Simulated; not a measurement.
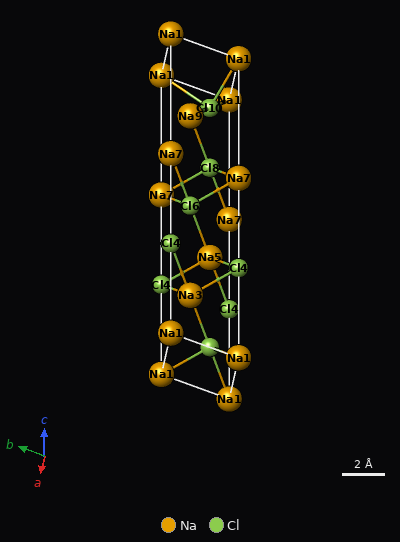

Figure 1. The input geometry (ball-and-stick view of the cell of the calculation, seen at an oblique angle; atoms are numbered from 1 in the order of the input).

## Run report: NaCl, geometry relaxation (part 1 of 2)

System: NaCl (P-3m1, 10 atoms in the cell).
Method: DFT, PBEsol, plane waves, PAW, no spin polarisation.

The structure was built on a prototype by a generator; it need not be a known phase. Figures and captions count atoms from 1; the log counts them from 0 in places.

## Input
```yaml
crystal:
  lattice:
    - [4.0267341621, 0.0, 0.0]
    - [-2.013367081, 3.4872540787, 0.0]
    - [0.0, 0.0, 16.4390862174]
  atoms:
    - { symbol: Na, position: [0.0, 0.0, 0.0] }
    - { symbol: Cl, position: [0.6666666667, 0.3333333333, 0.1] }
    - { symbol: Na, position: [0.3333333333, 0.6666666667, 0.2] }
    - { symbol: Cl, position: [0.0, 0.0, 0.3] }
    - { symbol: Na, position: [0.6666666667, 0.3333333333, 0.4] }
    - { symbol: Cl, position: [0.3333333333, 0.6666666667, 0.5] }
    - { symbol: Na, position: [0.0, 0.0, 0.6] }
    - { symbol: Cl, position: [0.6666666667, 0.3333333333, 0.7] }
    - { symbol: Na, position: [0.3333333333, 0.6666666667, 0.8] }
    - { symbol: Cl, position: [0.6666666667, 0.3333333333, 0.9] }
basis:
  ecutwfc: 420
kpoints:
  mp_grid: { grid: [9, 9, 3] }
hamiltonian:
  xc: pbesol
scf:
  occupations: { method: gaussian, width: 0.3 }
output:
  forces: true
  eigenvalues: true
  stress: true
relax:
  adjacent_minimum: "off"
  f_tol: 0.01
  max_steps: 45
  cell: { stress_tol: 0.05 }
```

Launched with:
```bash
dft run input.yaml --threads 1 --pin off --max-ram 2560MiB --backend cpu --events-out ev --progress --plain --runs-dir out
```

## The program's output
```
The last accepted step is kept in [file] (removed where the run ends without a failure and the disk answers)
Engine: dft, x86_64-unknown-linux-gnu
Pseudopotentials: kind: paw
Pseudopotential: Na, paw, valence charge 9, recommended cutoff 420 eV (normal), Na.paw
Pseudopotential: Cl, paw, valence charge 7, recommended cutoff 420 eV (normal), Cl.paw
Functional definition: PBEsol
  exchange = pbesol_x
  correlation = pbesol_c
Crystal: 10 atoms, lattice volume = 230.842 Å³
Basis set: ecut = 420 eV, 4543 PW (Γ), exchange–correlation on 54×54×240 points (8 copies of the dense FFT grid, shifted against one another)
Bands: 50, of which v1, the nominal top of the filled ones, is band 40 counted from 1 (39 counted from 0)
Symmetry: 12 space group operations
Space group: P-3m1 (ITA 164), of the structure as read, at distance tolerance 6.1e-5 Å
k-points: 31 of 243
Non-local potential: Na, projectors of the file, l = 0: 3, l = 1: 2, l = 2: 1
Non-local potential: Cl, projectors of the file, l = 0: 2, l = 1: 2, l = 2: 2
PAW form: soft (Blöchl's): semilocal exchange-correlation on the pseudo side does not see the compensation charge
PAW frozen core: Na, regenerated for the run's functional, and the local potential with it (the file was generated under x = pbe(κ = 0.804, μ = 0.2195149727645171), c = pbe(β = 0.06672455060314922))
PAW frozen core: Cl, regenerated for the run's functional, and the local potential with it (the file was generated under x = pbe(κ = 0.804, μ = 0.2195149727645171), c = pbe(β = 0.06672455060314922))
PAW one-centre angular grid: Na, 110 points (default); XC on 64 Gauss nodes
PAW one-centre angular grid: Cl, 110 points (default); XC on 64 Gauss nodes
Initial density: superposition of atomic densities (neutral atoms: chi_scale 0, normalization atom), corrected by the library's trained network
Initial wavefunctions: pseudopotential atomic-orbital guess
Functional: x = pbesol(κ = 0.804, μ = 0.12345679012345678), c = pbesol(β = 0.046)
SCF iter   1: F=—  HF=-12701.104240 eV  |F-HF|=—  |Δ(HF+E_count)|=         —  Δρ=3.56e-3  dr2=3.77e-2  ethr=1.77e-3  ⟨swp⟩=10.0  Hψ=6315  notcnv=0
preconditioner: auto → Resta (q_TF=auto, 2.287 Å⁻¹)  ε∞=2.7  [insulator: Δε(μ)=4.279 eV  Ē_g=11.855 eV  σ=0.300 eV  W_gap=1.00  n_scr=52 (ndim 8)  ℏωp=15.5 eV  f_vac=0.061  D(μ)=0.00/eV (n_scr^D=0)  ε∞_Penn≈2.7]
SCF iter   2: F=—  HF=-12701.089593 eV  |F-HF|=—  |Δ(HF+E_count)|=   1.46e-2  Δρ=1.18e-3  dr2=3.86e-3  ethr=4.72e-5  ⟨swp⟩=2.1  Hψ=2312  notcnv=0
SCF iter   3: F=—  HF=-12701.088913 eV  |F-HF|=—  |Δ(HF+E_count)|=   6.80e-4  Δρ=3.59e-4  dr2=2.60e-4  ethr=4.83e-6  ⟨swp⟩=2.4  Hψ=2182  notcnv=0
SCF iter   4: F=—  HF=-12701.089002 eV  |F-HF|=—  |Δ(HF+E_count)|=   9.00e-5  Δρ=7.53e-5  dr2=8.09e-6  ethr=3.24e-7  ⟨swp⟩=2.0  Hψ=1883  notcnv=0
SCF iter   5: F=—  HF=-12701.088977 eV  |F-HF|=—  |Δ(HF+E_count)|=   2.53e-5  Δρ=2.16e-5  dr2=8.76e-7  ethr=1.01e-8  ⟨swp⟩=2.0  Hψ=2619  notcnv=0
SCF iter   6: F=-12701.088979 eV  HF=-12701.088979 eV  |F-HF|=8.34e-8  |Δ(HF+E_count)|=   2.21e-6  Δρ=4.41e-6  dr2=5.99e-8  ethr=1.25e-10  ⟨swp⟩=11.6  Hψ=7011  notcnv=0
SCF 1 converged in 6 iterations: F = -12701.088979 eV  dr2 = 5.99e-8
  greatest PAW one-centre occupation: 0.999 electrons in one spin orbital (limit 2), on the Na atom at site 8 (counted from 0), in its partial waves of l = 0
relax step   1: F+E_penalty+E_count = -12701.08897944 eV  Δ(F+E_penalty+E_count) = +0.000e0 eV  max|allowed force component| = 3.221e-1 eV/Å  Δτ_max = 0.0000 Å  P = -0.690 GPa  Ω = 230.842 Å³  (6 SCF iters, dr2 threshold 1.00e-7 eV, accepted)
Crystal: 10 atoms, lattice volume = 225.389 Å³
Basis set: ecut = 420 eV, 4449 PW (Γ), exchange–correlation on 54×54×240 points (8 copies of the dense FFT grid, shifted against one another)
Initial density: handed on by an earlier stage of this run
Initial wavefunctions: those handed on with the density
iter 1 solved again at ethr=2.98e-4 eV; its pass at ethr=3.10e-3 eV (dr2=2.39e-1 eV) is discarded
SCF iter   1: F=—  HF=-12701.273101 eV  |F-HF|=—  |Δ(HF+E_count)|=         —  Δρ=1.24e-2  dr2=2.39e-1  ethr=2.98e-4  ⟨swp⟩=1.2  Hψ=6815  notcnv=0
preconditioner: auto → Resta (q_TF=auto, 2.296 Å⁻¹)  ε∞=2.7  [insulator: Δε(μ)=4.616 eV  Ē_g=11.999 eV  σ=0.300 eV  W_gap=1.00  n_scr=54 (ndim 8)  ℏωp=15.6 eV  f_vac=0.044  D(μ)=0.00/eV (n_scr^D=0)  ε∞_Penn≈2.7]
SCF iter   2: F=—  HF=-12701.199302 eV  |F-HF|=—  |Δ(HF+E_count)|=   7.38e-2  Δρ=6.13e-3  dr2=5.12e-2  ethr=2.98e-4  ⟨swp⟩=2.4  Hψ=2121  notcnv=0
SCF iter   3: F=—  HF=-12701.180838 eV  |F-HF|=—  |Δ(HF+E_count)|=   1.85e-2  Δρ=8.05e-4  dr2=1.36e-3  ethr=6.40e-5  ⟨swp⟩=2.0  Hψ=2053  notcnv=0
SCF iter   4: F=—  HF=-12701.180750 eV  |F-HF|=—  |Δ(HF+E_count)|=   8.82e-5  Δρ=1.67e-4  dr2=7.46e-5  ethr=1.70e-6  ⟨swp⟩=2.1  Hψ=2534  notcnv=0
SCF iter   5: F=—  HF=-12701.180829 eV  |F-HF|=—  |Δ(HF+E_count)|=   7.95e-5  Δρ=3.85e-5  dr2=3.02e-6  ethr=9.33e-8  ⟨swp⟩=2.0  Hψ=2368  notcnv=0
SCF iter   6: F=-12701.180830 eV  HF=-12701.180830 eV  |F-HF|=1.81e-7  |Δ(HF+E_count)|=   4.08e-7  Δρ=1.18e-5  dr2=3.92e-7  ethr=1.25e-9  ⟨swp⟩=9.5  Hψ=7653  notcnv=0
SCF 2 converged in 6 iterations: F = -12701.180830 eV  dr2 = 3.92e-7
  greatest PAW one-centre occupation: 0.999 electrons in one spin orbital (limit 2), on the Na atom at site 6 (counted from 0), in its partial waves of l = 0
relax step   2: F+E_penalty+E_count = -12701.18082979 eV  Δ(F+E_penalty+E_count) = -9.185e-2 eV  max|allowed force component| = 1.474e-1 eV/Å  Δτ_max = 0.1937 Å  P = -0.333 GPa  Ω = 225.389 Å³  energy of the carried Pulay correction = +6.567e-5 eV  (6 SCF iters, dr2 threshold 1.00e-6 eV, accepted)
Crystal: 10 atoms, lattice volume = 224.359 Å³
Basis set: ecut = 420 eV, 4437 PW (Γ), exchange–correlation on 54×54×240 points (8 copies of the dense FFT grid, shifted against one another)
iter 1 solved again at ethr=2.30e-5 eV; its pass at ethr=3.10e-3 eV (dr2=1.84e-2 eV) is discarded
SCF iter   1: F=—  HF=-12701.202409 eV  |F-HF|=—  |Δ(HF+E_count)|=         —  Δρ=3.65e-3  dr2=1.97e-2  ethr=2.30e-5  ⟨swp⟩=2.2  Hψ=5930  notcnv=0
preconditioner: auto → Resta (q_TF=auto, 2.297 Å⁻¹)  ε∞=2.1  [insulator: Δε(μ)=4.710 eV  Ē_g=19.358 eV  σ=0.300 eV  W_gap=1.00  n_scr=54 (ndim 8)  ℏωp=20.7 eV  f_vac=0.045  D(μ)=0.00/eV (n_scr^D=0)  ε∞_Penn≈2.1]
SCF iter   2: F=—  HF=-12701.196145 eV  |F-HF|=—  |Δ(HF+E_count)|=   6.26e-3  Δρ=1.80e-3  dr2=4.12e-3  ethr=2.30e-5  ⟨swp⟩=2.0  Hψ=1974  notcnv=0
SCF iter   3: F=—  HF=-12701.194589 eV  |F-HF|=—  |Δ(HF+E_count)|=   1.56e-3  Δρ=2.57e-4  dr2=1.32e-4  ethr=5.15e-6  ⟨swp⟩=2.0  Hψ=1971  notcnv=0
SCF iter   4: F=—  HF=-12701.194678 eV  |F-HF|=—  |Δ(HF+E_count)|=   8.93e-5  Δρ=5.06e-5  dr2=3.25e-6  ethr=1.65e-7  ⟨swp⟩=2.0  Hψ=2535  notcnv=0
SCF iter   5: F=-12701.194681 eV  HF=-12701.194681 eV  |F-HF|=1.94e-8  |Δ(HF+E_count)|=   2.38e-6  Δρ=7.21e-6  dr2=1.46e-7  ethr=1.25e-9  ⟨swp⟩=8.3  Hψ=6749  notcnv=0
SCF 3 converged in 5 iterations: F = -12701.194681 eV  dr2 = 1.46e-7
  greatest PAW one-centre occupation: 0.999 electrons in one spin orbital (limit 2), on the Na atom at site 4 (counted from 0), in its partial waves of l = 0
relax step   3: F+E_penalty+E_count = -12701.19468070 eV  Δ(F+E_penalty+E_count) = -1.385e-2 eV  max|allowed force component| = 3.013e-2 eV/Å  Δτ_max = 0.0579 Å  P = -0.224 GPa  Ω = 224.359 Å³  energy of the carried Pulay correction = +7.826e-5 eV  (5 SCF iters, dr2 threshold 1.00e-6 eV, accepted)
Crystal: 10 atoms, lattice volume = 222.541 Å³
Basis set: ecut = 420 eV, 4411 PW (Γ), exchange–correlation on 54×54×240 points (8 copies of the dense FFT grid, shifted against one another)
iter 1 solved again at ethr=1.58e-6 eV; its pass at ethr=3.10e-3 eV (dr2=1.26e-3 eV) is discarded
SCF iter   1: F=—  HF=-12701.196996 eV  |F-HF|=—  |Δ(HF+E_count)|=         —  Δρ=8.43e-4  dr2=1.25e-3  ethr=1.58e-6  ⟨swp⟩=2.7  Hψ=6488  notcnv=0
preconditioner: auto → Resta (q_TF=auto, 2.301 Å⁻¹)  ε∞=2.2  [insulator: Δε(μ)=4.741 eV  Ē_g=19.381 eV  σ=0.300 eV  W_gap=1.00  n_scr=54 (ndim 8)  ℏωp=20.8 eV  f_vac=0.043  D(μ)=0.00/eV (n_scr^D=0)  ε∞_Penn≈2.2]
SCF iter   2: F=—  HF=-12701.196571 eV  |F-HF|=—  |Δ(HF+E_count)|=   4.26e-4  Δρ=4.04e-4  dr2=2.42e-4  ethr=1.56e-6  ⟨swp⟩=2.3  Hψ=2213  notcnv=0
SCF iter   3: F=—  HF=-12701.196474 eV  |F-HF|=—  |Δ(HF+E_count)|=   9.71e-5  Δρ=8.20e-5  dr2=1.50e-5  ethr=3.03e-7  ⟨swp⟩=2.0  Hψ=1827  notcnv=0
SCF iter   4: F=—  HF=-12701.196579 eV  |F-HF|=—  |Δ(HF+E_count)|=   1.05e-4  Δρ=1.61e-5  dr2=4.71e-7  ethr=1.87e-8  ⟨swp⟩=2.0  Hψ=2445  notcnv=0
SCF iter   5: F=-12701.196579 eV  HF=-12701.196579 eV  |F-HF|=2.15e-10  |Δ(HF+E_count)|=   4.38e-7  Δρ=4.28e-6  dr2=5.69e-8  ethr=1.72e-10  ⟨swp⟩=6.8  Hψ=6219  notcnv=0
SCF 4 converged in 5 iterations: F = -12701.196579 eV  dr2 = 5.69e-8
relax step   4: F+E_penalty+E_count = -12701.19657925 eV  Δ(F+E_penalty+E_count) = -1.899e-3 eV  max|allowed force component| = 1.954e-3 eV/Å  Δτ_max = 0.0134 Å  P = -0.024 GPa  Ω = 222.541 Å³  energy of the carried Pulay correction = +1.006e-4 eV  (5 SCF iters, dr2 threshold 1.38e-7 eV, accepted)
Initial wavefunctions: pseudopotential atomic-orbital guess (no wavefunctions were taken with the density)
iter 1 solved again at ethr=1.20e-7 eV; its pass at ethr=3.10e-3 eV (dr2=9.56e-5 eV) is discarded
SCF iter   1: F=—  HF=-12701.195138 eV  |F-HF|=—  |Δ(HF+E_count)|=         —  Δρ=1.86e-4  dr2=1.90e-6  ethr=1.20e-7  ⟨swp⟩=5.3  Hψ=10747  notcnv=0
preconditioner: auto → Resta (q_TF=auto, 2.301 Å⁻¹)  ε∞=2.2  [insulator: Δε(μ)=4.752 eV  Ē_g=19.374 eV  σ=0.300 eV  W_gap=1.00  n_scr=54 (ndim 8)  ℏωp=20.8 eV  f_vac=0.044  D(μ)=0.00/eV (n_scr^D=0)  ε∞_Penn≈2.2]
SCF iter   2: F=—  HF=-12701.196134 eV  |F-HF|=—  |Δ(HF+E_count)|=   9.96e-4  Δρ=9.34e-5  dr2=4.27e-7  ethr=2.37e-9  ⟨swp⟩=2.0  Hψ=2691  notcnv=0
SCF iter   3: F=—  HF=-12701.196412 eV  |F-HF|=—  |Δ(HF+E_count)|=   2.77e-4  Δρ=9.70e-6  dr2=1.36e-8  ethr=5.33e-10  ⟨swp⟩=2.2  Hψ=2632  notcnv=0
SCF iter   4: F=—  HF=-12701.196415 eV  |F-HF|=—  |Δ(HF+E_count)|=   2.87e-6  Δρ=6.86e-7  dr2=7.97e-10  ethr=1.70e-11  ⟨swp⟩=2.0  Hψ=2511  notcnv=0
SCF iter   5: F=-12701.196415 eV  HF=-12701.196415 eV  |F-HF|=7.64e-11  |Δ(HF+E_count)|=   4.86e-9  Δρ=1.53e-7  dr2=6.14e-11  ethr=1.00e-12  ⟨swp⟩=6.8  Hψ=5470  notcnv=0
SCF 5 converged in 5 iterations: F = -12701.196415 eV  dr2 = 6.14e-11
relax step   5: F+E_penalty+E_count = -12701.19641463 eV  Δ(F+E_penalty+E_count) = +1.646e-4 eV  max|allowed force component| = 1.969e-3 eV/Å  Δτ_max = 0.0000 Å  P = -0.022 GPa  Ω = 222.541 Å³  stress off target by 2.25e-2 GPa  SCF on the basis re-selected at this cell (its energy is not comparable with the rows above)  (5 SCF iters)
```

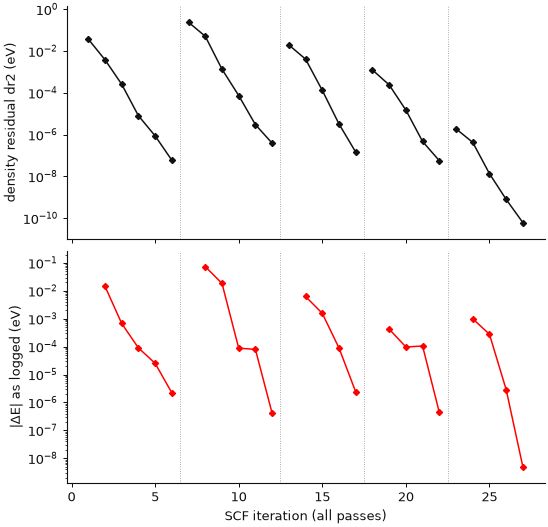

Figure 2. Convergence of the self-consistent field: density residual dr2 and size of the energy change against the SCF iteration. The dotted lines part the SCF passes of the relaxation: geometry steps, rejected trials and re-solves on a re-selected basis. The 5 passes take 5 to 6 iterations each, 27 in all.

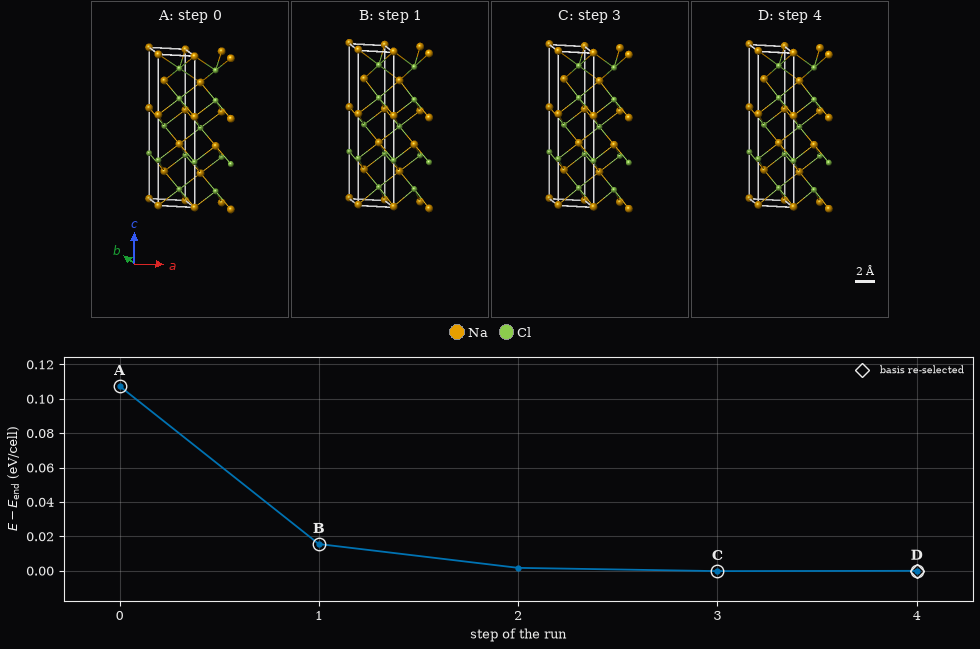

Figure 3. Frames of the relaxation (ball-and-stick view of the cell of the calculation, repeated 2 × 1 × 1, seen slightly off an axis) above the curves, on which the letters mark them (the first geometry is step 0 here and step 1 in the log).

Cost: the run behind this (10 atoms in its input) took 75 s of wall time on one thread of Intel Xeon Platinum 8488C (Sapphire Rapids), with a peak memory of 0.63 GiB. The host was shared, and the program was a development build.
